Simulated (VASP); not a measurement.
# Density of states by layer: Hf(0001)

A slab of 8 layers with Hf(0001) faces, relaxed. Calculated in VASP with the r²SCAN functional (a plane-wave cutoff of 320 eV and 12 × 12 × 1 k-points). The curves give the density of states an atom of a layer. Energies come in steps of 0.2 eV.

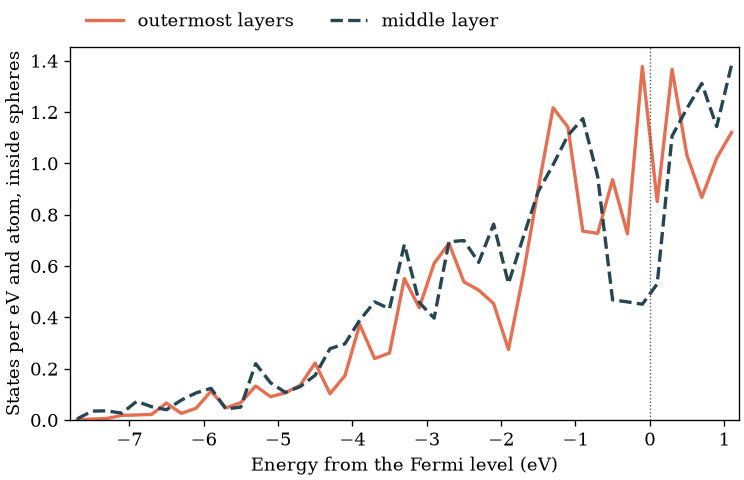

On average between −4 and −2 eV the outermost layers have 0.47 states per eV and atom, the middle layer 0.56. Spin–orbit coupling is left out.

Measured cost: 84 s on 4 MPI ranks of Intel Xeon Platinum 8259CL at 2.50GHz (Skylake/Cascade Lake), shared host (VASP, SCF, r2SCAN, Hf, 8 atoms, k-mesh 12×12×1, cutoff 320 eV).
